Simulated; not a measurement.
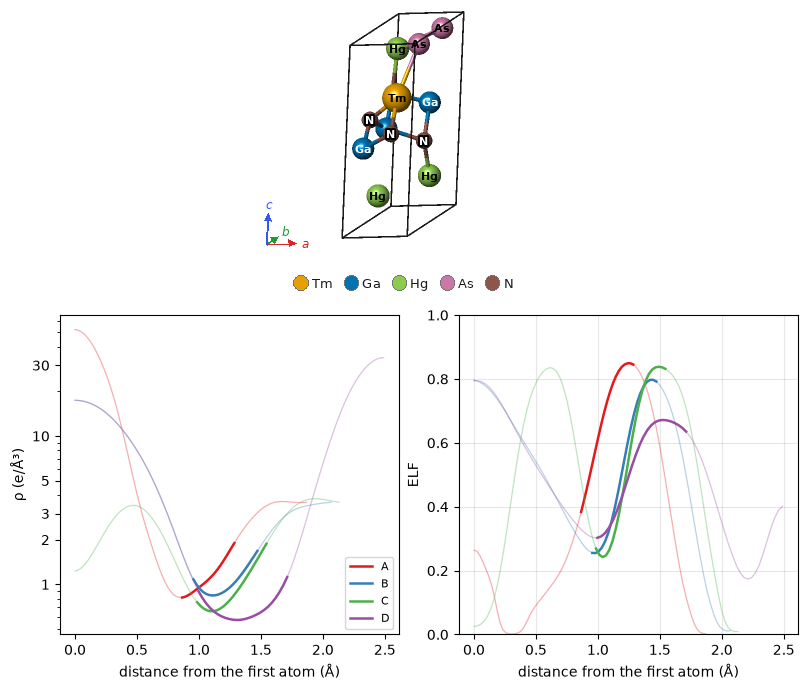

*TmGa3Hg3As2N4. Valence charge density (pseudo) and electron localisation function along straight lines between neighbouring atoms. Thin, pale parts lie inside the atomic spheres. The structure is drawn too.*

Space group P1; a cell that goes back to a database of computed crystals (as listed there, or changed since), not necessarily the ambient phase; a generated structure, not necessarily the stable one; changed on purpose from its base cell (volume × 0.91, shape and atoms relaxed); computed pressure about 4 GPa in this cell; computed without spin polarisation; no Hubbard U on the f states and no spin–orbit coupling.

These are results of an electronic-structure code, DFT PBE, scalar-relativistic, plane waves, PAW; 4f electrons in the core of a trivalent norm-conserving potential, not measurements.

The density is the valence pseudo-density of a pseudopotential calculation; it isn't the true density close to the nuclei.

Which curve belongs to which contact (Ga–N, Hg–As, Hg–N and Tm–N)? The first atom named is at distance zero.

Curve A: Ga–N (1.87 Å): ρ is about 0.87 e/Å³ halfway; the ELF peaks at about 0.85 in the valence shell of N, 0.6 Å from its nucleus, and is about 0.50 at the midpoint. Curve B: Hg–N (2.07 Å): the density is about 0.89 e/Å³ at the midpoint; the ELF peaks at about 0.80 in the valence shell of N, 0.6 Å from its nucleus, and is about 0.25 at the midpoint. Curve C: Tm–N (2.13 Å): ρ is about 0.67 e/Å³ halfway; the ELF peaks at about 0.85 in the valence shell of N, 0.6 Å from its nucleus, and drops to about 0.25 between the two atoms: no localised pair shows between them. Curve D: Hg–As (2.49 Å): ρ is about 0.58 e/Å³ halfway; the ELF is about 0.50 at the midpoint.

Time and hardware: the PBE fixed-volume relaxation behind this (13 atoms in its input) took 13 min of wall time on 5 threads of Intel Xeon 6975P-C (Granite Rapids), with a peak memory of 3.4 GiB. The command was `dft run input.yaml --threads 5 --pin off --max-ram 14080MiB --backend cpu --events-out ev --progress --plain --runs-dir out`. The host was shared, so the time is rough. The program was a development build.
